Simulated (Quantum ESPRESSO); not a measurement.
# Bands of Zr₂CO₂ along high-symmetry lines

A single layer of Zr₂CO₂ with a hexagonal cell, 4.6 Å from its lowest to its highest nuclei; a = 3.307 Å in the plane. These bands were taken from a PBE calculation by Quantum ESPRESSO (a plane-wave cutoff of 1007 eV). Dots are the computed points. Zero is the top of the valence band.

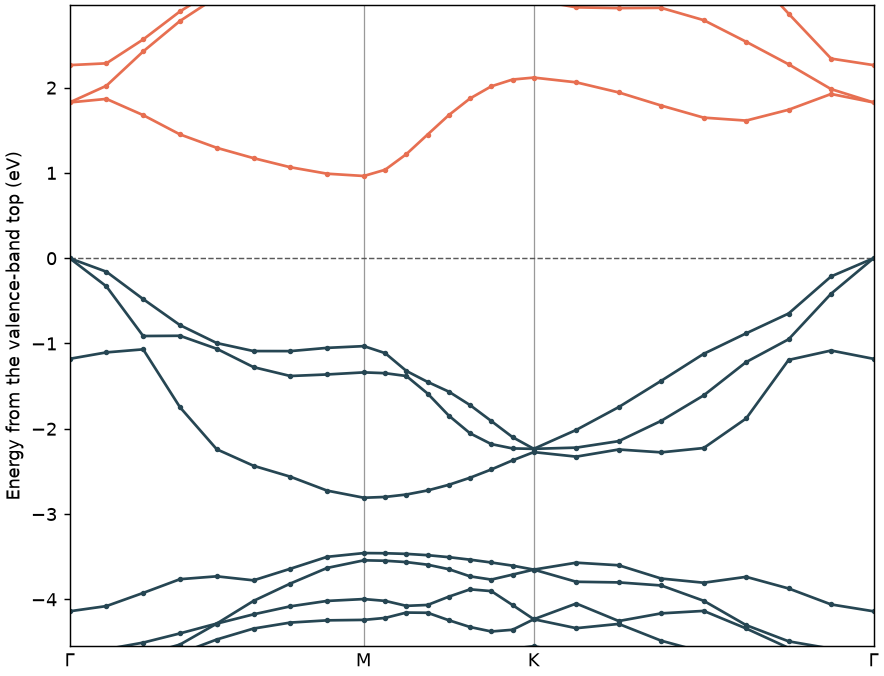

On the lines shown, the highest filled state is at Γ, the lowest empty one at M. The gap between them is 0.96 eV and indirect; the smallest vertical gap is 1.83 eV, at Γ. The top valence bands (3 of them) reach down to −2.8 eV. Gaps from PBE tend to fall short of measured ones, often by a third or more.

```
point  highest filled (eV)  lowest empty (eV)  difference (eV)
    Γ                 0.00               1.83             1.83
    M                −1.03               0.96             2.00
    K                −2.24               2.12             4.35
```

Wall times in the study that this comes from, which may hold more runs than are used here (Quantum ESPRESSO's pw.x, PBE, Zr2CO2, 5 atoms, cutoff 74 Ry), all on 8 MPI ranks of Arm Neoverse V1, shared host:

| run | k-mesh | wall time |
| --- | --- | --- |
| SCF | 12×12×1 | 27 s |
| bands at fixed density | – | 7.2 s |

Each time is that of one step. Some steps read the files of earlier runs, which need not all be listed here.

[This study's Quantum ESPRESSO runs used version 7.5.]
